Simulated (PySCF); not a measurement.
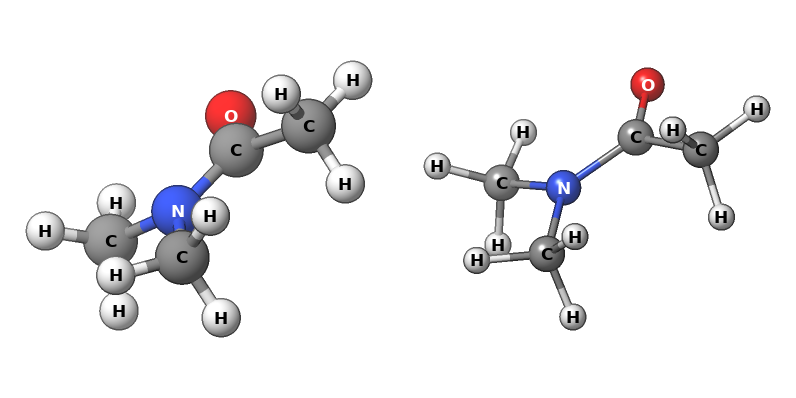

The same structure drawn twice, from different directions.

The geometry was computed by an optimisation with GFN2-xTB. No frequency run is at hand to confirm it as a minimum.

Description:

The molecule is C4H9NO. Its SMILES string is `CC(=O)N(C)C`. It has no ring. Among its groups: amide. This geometry has C1 symmetry. Coordination: 3 C tetrahedral; 1 C trigonal planar; 1 N trigonal planar.

The parts below concern this one geometry. Atoms keep their numbers from picture to picture.

Geometry

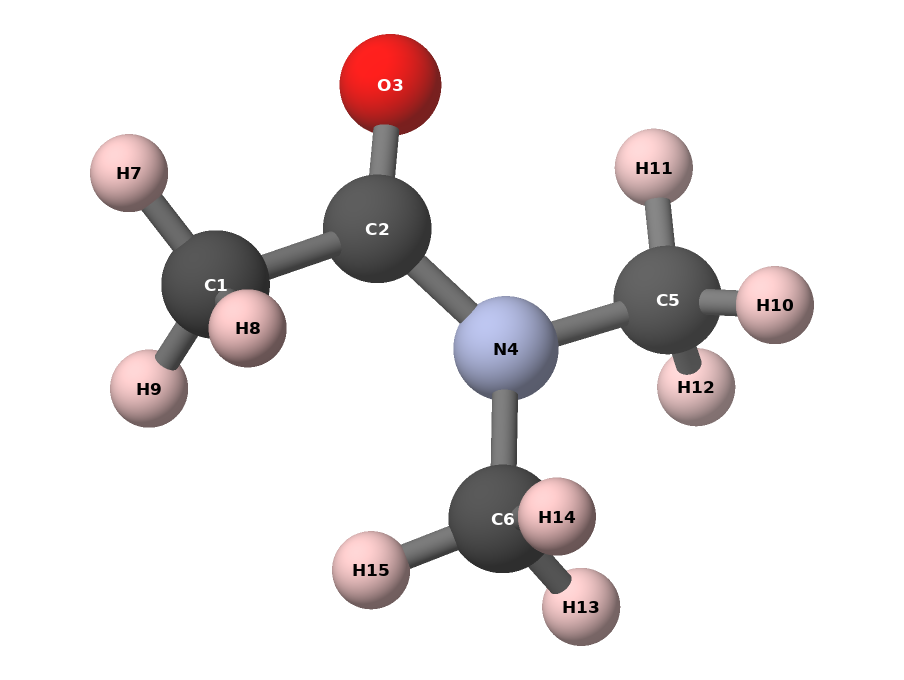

Numbered structure. No frequency run is at hand to confirm it as a minimum.

List the bonds and their lengths.

| bond | length (Å) | order |
| --- | --- | --- |
| C1–C2 | 1.514 | single |
| C1–H7 | 1.086 | single |
| C1–H8 | 1.087 | single |
| C1–H9 | 1.088 | single |
| C2–O3 | 1.216 | double |
| C2–N4 | 1.356 | single |
| N4–C5 | 1.445 | single |
| N4–C6 | 1.441 | single |
| C5–H10 | 1.093 | single |
| C5–H11 | 1.088 | single |
| C5–H12 | 1.092 | single |
| C6–H13 | 1.091 | single |
| C6–H14 | 1.096 | single |
| C6–H15 | 1.087 | single |

Electronic properties

No frequency run is at hand to confirm it as a minimum. Level of theory: PBE0/pcSseg-1, gas phase (PySCF 2.14.0).

Computed properties:

- dipole moment: 3.99 D
- HOMO energy (Kohn–Sham orbital): −6.85 eV
- LUMO energy (Kohn–Sham orbital): 0.99 eV
- HOMO–LUMO gap: 7.84 eV

NMR shielding

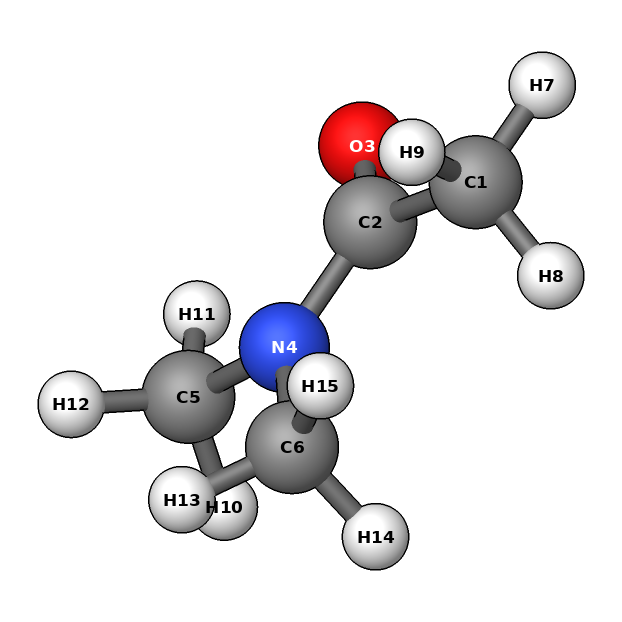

No frequency run is at hand to confirm it as a minimum. Method: GIAO PBE0/pcSseg-1 NMR shielding, non-relativistic, gas phase (PySCF 2.14.0). Principal shieldings σ11 ≤ σ22 ≤ σ33, span Ω = σ33 − σ11, skew κ = 3(σiso − σ22)/Ω.

Give the shielding tensors of the N atoms.

| atom | σ11 | σ22 | σ33 | σiso | Ω | κ |
| --- | --- | --- | --- | --- | --- | --- |
| N4 | 42.3 | 169.7 | 243.3 | 151.8 | 201.0 | −0.27 |

Shieldings and span in ppm.

Quadrupole coupling

No frequency run is at hand to confirm it as a minimum. Electric field gradients from the ground-state density, PBE0/pcSseg-1 (PySCF 2.14.0), non-relativistic apart from any core potentials.

Give the largest field-gradient component, the quadrupole coupling constant and the asymmetry for 17O at O3 (Q = −25.6 mb), 14N at N4 (Q = 20.44 mb), 2H at H7 (Q = 2.86 mb), 2H at H8 (Q = 2.86 mb), 2H at H9 (Q = 2.86 mb), 2H at H10 (Q = 2.86 mb).

```csv
atom,V_zz (a.u.),e²qQ/h (MHz),η
O3,−1.620,9.74,0.06
N4,−1.064,−5.11,0.10
H7,0.313,0.210,0.01
H8,0.315,0.211,0.03
H9,0.314,0.211,0.02
H10,0.301,0.203,0.07
```

Charges

The questions are on Hirshfeld charges. No frequency run is at hand to confirm it as a minimum. Properties computed with PBE0/pcSseg-1, gas phase (PySCF 2.14.0).

> Which atom carries the highest charge (most positive or least negative)?

C2 (0.17 e).

> And the lowest?

O3 (−0.30 e).

List the Hirshfeld charges.

```
atom  value (e)
  C1      −0.12
  C2       0.17
  O3      −0.30
  N4      −0.05
  C5      −0.07
  C6      −0.06
  H7       0.05
  H8       0.05
  H9       0.05
 H10       0.04
 H11       0.05
 H12       0.04
 H13       0.05
 H14       0.04
 H15       0.05
```

Time and hardware: the PBE0/pcSseg-1 NMR shielding run behind this (15 atoms in its input) took 15 s of wall time on one thread (processor not recorded).
